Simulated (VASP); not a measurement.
**Single-point calculation of CdPbO₃**

The run: single-point calculation of CdPbO₃ (P1, 5 atoms in the cell). Method and program: DFT, PBE, plane waves, PAW (VASP 6.6.1).

The structure was built on a prototype by a generator; it need not be a known phase. It belongs to a series of runs on one base structure; here: strained and displaced.

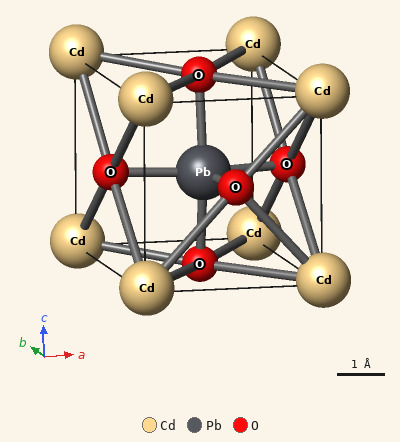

*The structure as given in the input (ball-and-stick view of the cell of the calculation, seen slightly off an axis).*

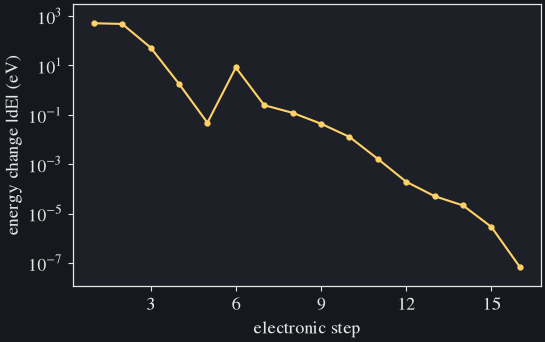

*Convergence of the self-consistent field: energy change |dE| against the electronic step.*

It takes 16 electronic steps. The density is held fixed in the first few steps, and dE rises again when its update begins.

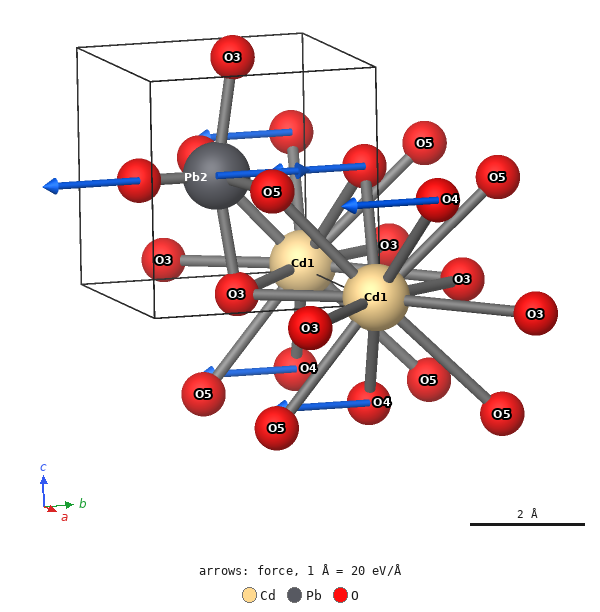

*Forces on the atoms as blue arrows (ball-and-stick view of the cell of the calculation, seen slightly off an axis; bonded neighbours outside the cell are drawn too; atoms are numbered from 1 in the order of the input); the smallest are left out.*

The largest act on O4 (37.46 eV/Å); Pb2 (35.98 eV/Å). The geometry is not a stationary point of this energy.

The input and output of the run follow.

**INCAR**
```
ENCUT = 520.000000
SIGMA = 0.020000
EDIFF = 1.00e-07
GGA = PE
PREC = Accurate
IBRION = -1
ISIF = 2
ISMEAR = -1
NBANDS = 30
NELM = 120
NSW = 0
LASPH = .TRUE.
LCHARG = .TRUE.
LELF = .TRUE.
LWAVE = .FALSE.
LREAL = .FALSE.
```

**KPOINTS**
```
KPOINTS created by Atomic Simulation Environment
0
Gamma
6 6 6
0 0 0
```

**POSCAR**
```
Cd Pb O
 1.0000000000000000
     4.1173000000000002    0.0482000000000000   -0.1239000000000000
     0.0482000000000000    4.1608000000000001    0.0331000000000000
    -0.1239000000000000    0.0331000000000000    4.1966000000000001
 Cd  Pb  O
   1   1   3
Cartesian
  0.0541378800000000  4.0907141700000000  0.1518273400000000
  2.0431724100000004  1.8951436499999998  2.0683765599999999
  2.1487212700000002  2.2005935299999999 -0.0403047300000000
  2.2102054700000000  0.4038370100000000  2.0828123199999999
  0.0237053100000000  2.2122740300000001  2.1378471500000003
```

Launched with:
```bash
mpirun -np 1 vasp_std
```

**OSZICAR**
```
N       E                     dE             d eps       ncg     rms          rms(c)
DAV:   1     0.511617848912E+03    0.51162E+03   -0.23143E+04  6728   0.170E+03
DAV:   2     0.324497684189E+02   -0.47917E+03   -0.45043E+03  7228   0.469E+02
DAV:   3    -0.205837503507E+02   -0.53034E+02   -0.51883E+02  8120   0.164E+02
DAV:   4    -0.223835712393E+02   -0.17998E+01   -0.17957E+01  7448   0.316E+01
DAV:   5    -0.224314476224E+02   -0.47876E-01   -0.47868E-01  8370   0.560E+00    0.159E+01
DAV:   6    -0.141842391043E+02    0.82472E+01   -0.23135E+01 10582   0.777E+01    0.633E+00
DAV:   7    -0.144291500453E+02   -0.24491E+00   -0.52491E+00  7422   0.170E+01    0.383E+00
DAV:   8    -0.143087738679E+02    0.12038E+00   -0.41065E-01 10180   0.549E+00    0.225E+00
DAV:   9    -0.142651533291E+02    0.43621E-01   -0.28900E-01  9270   0.465E+00    0.888E-01
DAV:  10    -0.142523911589E+02    0.12762E-01   -0.51841E-02 10512   0.231E+00    0.399E-01
DAV:  11    -0.142507506439E+02    0.16405E-02   -0.13968E-02  9442   0.110E+00    0.155E-01
DAV:  12    -0.142509451741E+02   -0.19453E-03   -0.26512E-03 10176   0.756E-01    0.107E-01
DAV:  13    -0.142508944538E+02    0.50720E-04   -0.43924E-04  9620   0.239E-01    0.608E-02
DAV:  14    -0.142508730775E+02    0.21376E-04   -0.20196E-04 10312   0.164E-01    0.118E-02
DAV:  15    -0.142508759509E+02   -0.28734E-05   -0.19835E-05  7324   0.309E-02    0.473E-03
DAV:  16    -0.142508760199E+02   -0.69017E-07   -0.71423E-07 10248   0.121E-02
   1 F= -.14250876E+02 E0= -.14250273E+02  d E =-.120680E-02
```

**Parts of OUTCAR**
```
k-points           NKPTS =    112   k-points in BZ     NKDIM =    112   number of bands    NBANDS=     30

   NELECT =      44.0000    total number of electrons

   dimension x,y,z NGX =    32 NGY =   32 NGZ =   32
   dimension x,y,z NGXF=    64 NGYF=   64 NGZF=   64

  energy-cutoff  :      520.00
  volume of cell :       71.81
      direct lattice vectors                 reciprocal lattice vectors
     4.117300000  0.048200000 -0.123900000     0.243127945 -0.002873753  0.007200751
     0.048200000  4.160800000  0.033100000    -0.002873753  0.240387445 -0.001980861
    -0.123900000  0.033100000  4.196600000     0.007200751 -0.001980861  0.238516356

 k-points in reciprocal lattice and weights: KPOINTS created by Atomic Simulation Env
   0.00000000  0.00000000  0.00000000       0.005
   0.16666667  0.00000000  0.00000000       0.009
   0.33333333  0.00000000  0.00000000       0.009
   0.50000000 -0.00000000  0.00000000       0.005
   0.00000000  0.16666667  0.00000000       0.009
   0.16666667  0.16666667  0.00000000       0.009
   0.33333333  0.16666667  0.00000000       0.009
   0.50000000  0.16666667  0.00000000       0.009
  -0.33333333  0.16666667 -0.00000000       0.009
  -0.16666667  0.16666667 -0.00000000       0.009
   0.00000000  0.33333333 -0.00000000       0.009
   0.16666667  0.33333333  0.00000000       0.009
   0.33333333  0.33333333  0.00000000       0.009
   0.50000000  0.33333333  0.00000000       0.009
  -0.33333333  0.33333333 -0.00000000       0.009
  -0.16666667  0.33333333 -0.00000000       0.009
   0.00000000  0.50000000  0.00000000       0.005
   0.16666667  0.50000000  0.00000000       0.009
   0.33333333  0.50000000  0.00000000       0.009
   0.50000000  0.50000000  0.00000000       0.005
  -0.00000000  0.00000000  0.16666667       0.009
   0.16666667 -0.00000000  0.16666667       0.009
   0.33333333 -0.00000000  0.16666667       0.009
   0.50000000  0.00000000  0.16666667       0.009
  -0.33333333  0.00000000  0.16666667       0.009
  -0.16666667  0.00000000  0.16666667       0.009
   0.00000000  0.16666667  0.16666667       0.009
   0.16666667  0.16666667  0.16666667       0.009
   0.33333333  0.16666667  0.16666667       0.009
   0.50000000  0.16666667  0.16666667       0.009
  -0.33333333  0.16666667  0.16666667       0.009
  -0.16666667  0.16666667  0.16666667       0.009
   0.00000000  0.33333333  0.16666667       0.009
   0.16666667  0.33333333  0.16666667       0.009
   0.33333333  0.33333333  0.16666667       0.009
   0.50000000  0.33333333  0.16666667       0.009
  -0.33333333  0.33333333  0.16666667       0.009
  -0.16666667  0.33333333  0.16666667       0.009
   0.00000000  0.50000000  0.16666667       0.009
   0.16666667  0.50000000  0.16666667       0.009
   0.33333333  0.50000000  0.16666667       0.009
   0.50000000  0.50000000  0.16666667       0.009
  -0.33333333  0.50000000  0.16666667       0.009
  -0.16666667  0.50000000  0.16666667       0.009
  -0.00000000 -0.33333333  0.16666667       0.009
   0.16666667 -0.33333333  0.16666667       0.009
   0.33333333 -0.33333333  0.16666667       0.009
   0.50000000 -0.33333333  0.16666667       0.009
  -0.33333333 -0.33333333  0.16666667       0.009
  -0.16666667 -0.33333333  0.16666667       0.009
  -0.00000000 -0.16666667  0.16666667       0.009
   0.16666667 -0.16666667  0.16666667       0.009
   0.33333333 -0.16666667  0.16666667       0.009
   0.50000000 -0.16666667  0.16666667       0.009
  -0.33333333 -0.16666667  0.16666667       0.009
  -0.16666667 -0.16666667  0.16666667       0.009
   0.00000000  0.00000000  0.33333333       0.009
   0.16666667  0.00000000  0.33333333       0.009
   0.33333333 -0.00000000  0.33333333       0.009
   0.50000000 -0.00000000  0.33333333       0.009
  -0.33333333  0.00000000  0.33333333       0.009
  -0.16666667  0.00000000  0.33333333       0.009
   0.00000000  0.16666667  0.33333333       0.009
   0.16666667  0.16666667  0.33333333       0.009
   0.33333333  0.16666667  0.33333333       0.009
   0.50000000  0.16666667  0.33333333       0.009
  -0.33333333  0.16666667  0.33333333       0.009
  -0.16666667  0.16666667  0.33333333       0.009
   0.00000000  0.33333333  0.33333333       0.009
   0.16666667  0.33333333  0.33333333       0.009
   0.33333333  0.33333333  0.33333333       0.009
   0.50000000  0.33333333  0.33333333       0.009
  -0.33333333  0.33333333  0.33333333       0.009
  -0.16666667  0.33333333  0.33333333       0.009
   0.00000000  0.50000000  0.33333333       0.009
   0.16666667  0.50000000  0.33333333       0.009
   0.33333333  0.50000000  0.33333333       0.009
   0.50000000  0.50000000  0.33333333       0.009
  -0.33333333  0.50000000  0.33333333       0.009
  -0.16666667  0.50000000  0.33333333       0.009
   0.00000000 -0.33333333  0.33333333       0.009
   0.16666667 -0.33333333  0.33333333       0.009
   0.33333333 -0.33333333  0.33333333       0.009
   0.50000000 -0.33333333  0.33333333       0.009
  -0.33333333 -0.33333333  0.33333333       0.009
  -0.16666667 -0.33333333  0.33333333       0.009
   0.00000000 -0.16666667  0.33333333       0.009
   0.16666667 -0.16666667  0.33333333       0.009
   0.33333333 -0.16666667  0.33333333       0.009
   0.50000000 -0.16666667  0.33333333       0.009
  -0.33333333 -0.16666667  0.33333333       0.009
  -0.16666667 -0.16666667  0.33333333       0.009
   0.00000000 -0.00000000  0.50000000       0.005
   0.16666667  0.00000000  0.50000000       0.009
   0.33333333 -0.00000000  0.50000000       0.009
   0.50000000 -0.00000000  0.50000000       0.005
   0.00000000  0.16666667  0.50000000       0.009
   0.16666667  0.16666667  0.50000000       0.009
   0.33333333  0.16666667  0.50000000       0.009
   0.50000000  0.16666667  0.50000000       0.009
  -0.33333333  0.16666667  0.50000000       0.009
  -0.16666667  0.16666667  0.50000000       0.009
   0.00000000  0.33333333  0.50000000       0.009
   0.16666667  0.33333333  0.50000000       0.009
   0.33333333  0.33333333  0.50000000       0.009
   0.50000000  0.33333333  0.50000000       0.009
  -0.33333333  0.33333333  0.50000000       0.009
  -0.16666667  0.33333333  0.50000000       0.009
   0.00000000  0.50000000  0.50000000       0.005
   0.16666667  0.50000000  0.50000000       0.009
   0.33333333  0.50000000  0.50000000       0.009
   0.50000000  0.50000000  0.50000000       0.005

 E-fermi :   3.5618

 k-point     1 :       0.0000    0.0000    0.0000
  band No.  band energies     occupation
      1     -19.2184      2.00000
      2     -14.7533      2.00000
      3     -14.4686      2.00000
      4     -12.4380      2.00000
      5     -12.3828      2.00000
      6     -11.6729      2.00000
      7      -9.2587      2.00000
      8      -8.3545      2.00000
      9      -4.3411      2.00000
     10      -4.3243      2.00000
     11      -4.2890      2.00000
     12      -4.2810      2.00000
     13      -4.2580      2.00000
     14      -1.6480      2.00000
     15      -1.5763      2.00000
     16      -1.2307      2.00000
     17       1.9985      2.00000
     18       2.0354      2.00000
     19       2.1282      2.00000
     20       2.2107      2.00000
     21       2.4235      2.00000
     22       2.5245      2.00000
     23       2.5995      2.00000
     24       4.3898      0.00000
     25      12.0120      0.00000
     26      12.2895      0.00000
     27      12.4379      0.00000
     28      13.7067      0.00000
     29      13.8479      0.00000
     30      16.1739      0.00000

 k-point     2 :       0.1667    0.0000    0.0000
  band No.  band energies     occupation
      1     -19.2166      2.00000
      2     -14.5404      2.00000
      3     -14.4566      2.00000
      4     -12.4387      2.00000
      5     -12.3846      2.00000
      6     -11.6862      2.00000
      7      -9.6412      2.00000
      8      -8.4648      2.00000
      9      -4.3565      2.00000
     10      -4.3289      2.00000
     11      -4.3140      2.00000
     12      -4.2871      2.00000
     13      -4.2645      2.00000
     14      -1.8808      2.00000
     15      -1.4510      2.00000
     16      -0.8328      2.00000
     17       1.0140      2.00000
     18       1.9783      2.00000
     19       2.1120      2.00000
     20       2.3792      2.00000
     21       2.3965      2.00000
     22       2.5354      2.00000
     23       3.7060      0.00148
     24       4.9839      0.00000
     25      10.8363      0.00000
     26      11.9648      0.00000
     27      12.3231      0.00000
     28      13.8981      0.00000
     29      15.0187      0.00000
     30      16.0503      0.00000

 k-point     3 :       0.3333    0.0000    0.0000
  band No.  band energies     occupation
      1     -19.2129      2.00000
      2     -14.4512      2.00000
      3     -13.9689      2.00000
      4     -12.4283      2.00000
      5     -12.3611      2.00000
      6     -11.7131      2.00000
      7     -10.6660      2.00000
      8      -8.5451      2.00000
      9      -4.4033      2.00000
     10      -4.3855      2.00000
     11      -4.3295      2.00000
     12      -4.2747      2.00000
     13      -4.2630      2.00000
     14      -1.9983      2.00000
     15      -1.1819      2.00000
     16      -0.3214      2.00000
     17       0.2711      2.00000
     18       1.9352      2.00000
     19       2.1122      2.00000
     20       2.1658      2.00000
     21       2.2511      2.00000
     22       2.6780      2.00000
     23       4.8461      0.00000
     24       6.6290      0.00000
     25       9.2237      0.00000
     26      11.6425      0.00000
     27      11.9289      0.00000
     28      14.3553      0.00000
     29      15.3983      0.00000
     30      15.7913      0.00000

 k-point     4 :       0.5000   -0.0000    0.0000
  band No.  band energies     occupation
      1     -19.2112      2.00000
      2     -14.4439      2.00000
      3     -13.5626      2.00000
      4     -12.4188      2.00000
      5     -12.2274      2.00000
      6     -11.7313      2.00000
      7     -11.4301      2.00000
      8      -8.5607      2.00000
      9      -4.4306      2.00000
     10      -4.3976      2.00000
     11      -4.3619      2.00000
     12      -4.2725      2.00000
     13      -4.2419      2.00000
     14      -1.9905      2.00000
     15      -1.0483      2.00000
     16      -0.3287      2.00000
     17       0.3440      2.00000
     18       1.7903      2.00000
     19       1.9936      2.00000
     20       2.0654      2.00000
     21       2.2371      2.00000
     22       2.7386      2.00000
     23       5.6031      0.00000
     24       7.2335      0.00000
     25       8.7239      0.00000
     26      11.4800      0.00000
     27      11.7383      0.00000
     28      14.4610      0.00000
     29      14.9630      0.00000
     30      15.7038      0.00000

 k-point     5 :       0.0000    0.1667    0.0000
  band No.  band energies     occupation
      1     -19.1706      2.00000
      2     -14.7392      2.00000
      3     -14.4545      2.00000
      4     -12.4482      2.00000
      5     -12.3925      2.00000
      6     -11.6721      2.00000
      7      -9.2576      2.00000
      8      -8.6392      2.00000
      9      -4.3613      2.00000
     10      -4.3178      2.00000
     11      -4.3061      2.00000
     12      -4.2932      2.00000
     13      -4.2841      2.00000
     14      -1.5294      2.00000
     15      -1.4328      2.00000
     16      -1.2075      2.00000
     17       1.2079      2.00000
     18       1.9693      2.00000
     19       1.9921      2.00000
     20       2.1908      2.00000
     21       2.4136      2.00000
     22       2.6412      2.00000
     23       3.5578      1.10021
     24       5.0927      0.00000
     25      11.0114      0.00000
     26      11.9303      0.00000
     27      11.9804      0.00000
     28      13.9903      0.00000
     29      14.8822      0.00000
     30      15.7412      0.00000

 [... the levels of 106 k-points are left out ...]

 k-point   112 :       0.5000    0.5000    0.5000
  band No.  band energies     occupation
      1     -19.0123      2.00000
      2     -13.5699      2.00000
      3     -13.3095      2.00000
      4     -12.2980      2.00000
      5     -12.2272      2.00000
      6     -12.1435      2.00000
      7     -11.7626      2.00000
      8     -10.1772      2.00000
      9      -5.4629      2.00000
     10      -4.2671      2.00000
     11      -4.2362      2.00000
     12      -4.2213      2.00000
     13      -4.2033      2.00000
     14      -4.1479      2.00000
     15       0.1860      2.00000
     16       0.2342      2.00000
     17       0.5058      2.00000
     18       2.4622      2.00000
     19       2.5047      2.00000
     20       3.2102      2.00000
     21       3.4710      1.97892
     22       3.4950      1.93183
     23       3.9474      0.00000
     24       9.9777      0.00000
     25      10.4182      0.00000
     26      10.8320      0.00000
     27      11.3066      0.00000
     28      11.7175      0.00000
     29      12.1144      0.00000
     30      13.1512      0.00000

  Total        6.1173454     51.4516284      3.8341678     -6.2385327     -0.4917783      0.9193874
  in kB      136.4775762   1147.8824601     85.5400316   -139.1812564    -10.9715415     20.5114733
  external PRESSURE =     456.6333560 kB  Pullay stress =       0.0000000 kB

 POSITION                                       TOTAL-FORCE (eV/Angst)
 -----------------------------------------------------------------------------------
      0.05414      4.09071      0.15183        -0.412939     -0.944924      0.041559
      2.04317      1.89514      2.06838        -3.213606     35.838698     -0.324423
      2.14872      2.20059     -0.04030        -0.009068      1.020544      0.309909
      2.21021      0.40384      2.08281         4.181206    -37.226151      0.278582
      0.02371      2.21227      2.13785        -0.545593      1.311834     -0.305627
 -----------------------------------------------------------------------------------
    total drift:                                0.000086     -0.000408      0.000130

  FREE ENERGIE OF THE ION-ELECTRON SYSTEM (eV)
  ---------------------------------------------------
  free  energy   TOTEN  =       -14.2508760199 eV

  energy  without entropy=      -14.2496692176  energy(sigma->0) =      -14.25027262
```

**Results in brief**

| quantity | value |
| --- | --- |
| outcome | converged |
| space group (tolerance 0.01 Å) | P1 (1) |
| electrons treated | 44 |
| free energy | −14.2509 eV |
| Fermi energy | 3.562 eV |
| band gap | none (metallic) |
| pressure | 45.66 GPa |
| largest force (length of the vector) | 37.461 eV/Å |
| hardware | 1 CPU thread, shared host |
| wall time | 3.3 min |
| peak memory | 0.35 GiB |

**Notes**

Spin–orbit coupling is left out, which matters for Pb.

Hardware used: one MPI rank of Intel Xeon Platinum 8488C. The machine was shared with other jobs.
